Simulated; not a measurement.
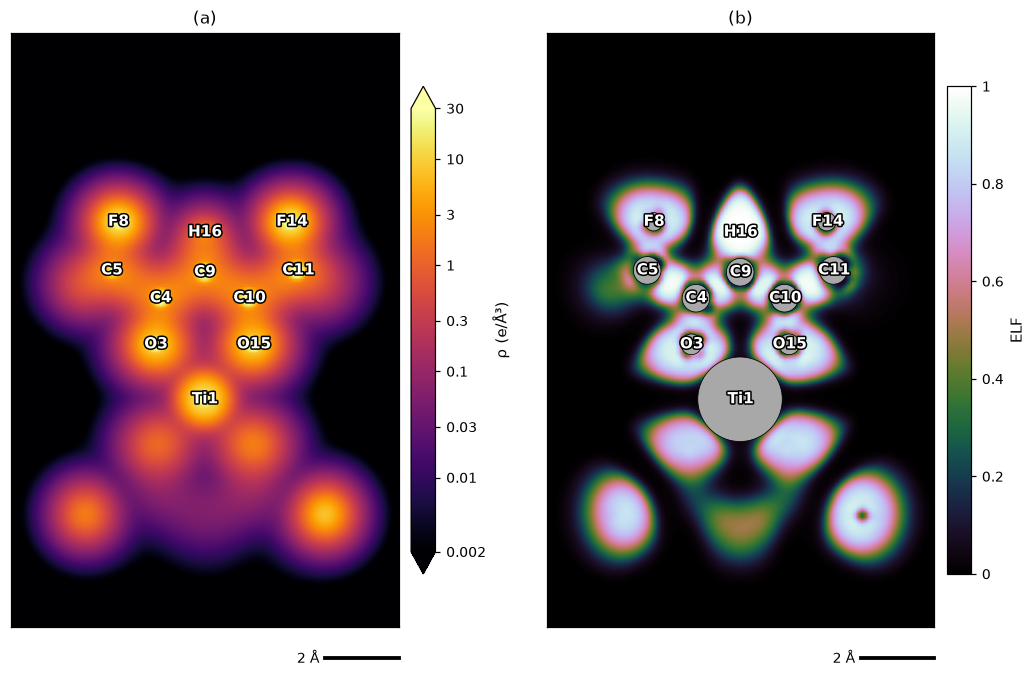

The picture shows: C₁₀H₂F₁₂O₅Ti. (a) total electron density; (b) ELF on the plane of atoms C10, C9 and H16. Grey discs cover the atomic cores in the ELF map.

Geometry: r2SCAN-D4/def2-SVP; not at a stationary point (largest force 0.6 eV/Å).

Theory: RKS PBE0-D4/def2-TZVP.

Input

```
crystal:
  periodic: [false, false, false]
  atoms:
    - {symbol: Ti, position_ang: [0.002589, -0.001471, 0.849053]}
    - {symbol: O, position_ang: [0.007470, -0.004246, 2.441867]}
    - {symbol: O, position_ang: [1.945567, -0.006603, 0.308435]}
    - {symbol: C, position_ang: [2.756948, 0.925543, 0.042744]}
    - {symbol: C, position_ang: [4.197936, 0.450164, -0.186109]}
    - {symbol: F, position_ang: [4.235459, -0.369662, -1.240312]}
    - {symbol: F, position_ang: [4.633460, -0.213405, 0.884450]}
    - {symbol: F, position_ang: [5.028777, 1.473482, -0.418035]}
    - {symbol: C, position_ang: [2.439111, 2.283657, -0.080363]}
    - {symbol: C, position_ang: [1.103318, 2.686578, 0.036912]}
    - {symbol: C, position_ang: [0.719254, 4.152928, -0.201165]}
    - {symbol: F, position_ang: [0.097856, 4.640499, 0.872848]}
    - {symbol: F, position_ang: [-0.109227, 4.233618, -1.246263]}
    - {symbol: F, position_ang: [1.791425, 4.913683, -0.452821]}
    - {symbol: O, position_ang: [0.121924, 1.936453, 0.305678]}
    - {symbol: H, position_ang: [3.213841, 3.009980, -0.317448]}
    - {symbol: O, position_ang: [-1.943656, 0.005508, 0.320361]}
    - {symbol: C, position_ang: [-2.756650, -0.925719, 0.056384]}
    - {symbol: C, position_ang: [-4.199014, -0.449569, -0.161955]}
    - {symbol: F, position_ang: [-4.242988, 0.374043, -1.212951]}
    - {symbol: F, position_ang: [-4.627997, 0.210130, 0.913628]}
    - {symbol: F, position_ang: [-5.031246, -1.472075, -0.392480]}
    - {symbol: C, position_ang: [-2.439577, -2.283388, -0.073412]}
    - {symbol: C, position_ang: [-1.103093, -2.686695, 0.034278]}
    - {symbol: C, position_ang: [-0.720505, -4.152201, -0.211254]}
    - {symbol: F, position_ang: [-0.092671, -4.643540, 0.857276]}
    - {symbol: F, position_ang: [0.101663, -4.229225, -1.261590]}
    - {symbol: F, position_ang: [-1.794184, -4.912066, -0.459121]}
    - {symbol: O, position_ang: [-0.120070, -1.937504, 0.299666]}
    - {symbol: H, position_ang: [-3.215750, -3.008889, -0.308282]}
basis:
  gaussian: {orbitals: def2-TZVP, fitting: {mean_field: def2-universal-jkfit}, initial_orbitals: start.molden}
hamiltonian: {xc: pbe0, dispersion: d4}
scf: {omitted_lower_state_checks: [starts]}
output: {forces: true, orbitals: {seedname: orbitals}}
```

Run with:

```sh
dft run in.yaml --threads 2 --pin off --events-out ev --progress --plain --max-ram 32768MiB --backend cuda --devices 0, --max-vram 18GiB
```

> Describe what can be read from this map.

The section cuts through Ti, O, C, F and H sites. C–O (1.26 Å): ρ at the midpoint is about 2.9 e/Å³; the ELF peaks at about 0.85 between the atoms; a polar covalent bond. C–F (1.34 Å): the density is about 2.4 e/Å³ at the midpoint; the ELF peaks at about 0.85 between the atoms: a shared but strongly polarised pair. C–C (1.40 Å): ρ is about 2.1 e/Å³ halfway; the ELF peaks at about 0.95 between the atoms, as expected for a covalent bond. C–H (1.09 Å): ρ is about 2 e/Å³ halfway; the ELF climbs to about 1 towards the hydrogen, as it does in any bond to H (a covalent bond by its length). C–C (1.53 Å): the density is about 1.8 e/Å³ at the midpoint; the ELF peaks at about 1 between the atoms: localised, covalent bonding. The ELF also peaks beside F21, F26, F8 and F14, away from the bonds: lone-pair regions.

Run time: the PBE0-D4/def2-TZVP single point behind this (30 atoms in its input) took 9.5 s of wall time on one NVIDIA H100 GPU, with 2 threads of AMD EPYC 7R13. The host and GPU were shared, and the program was a development build.
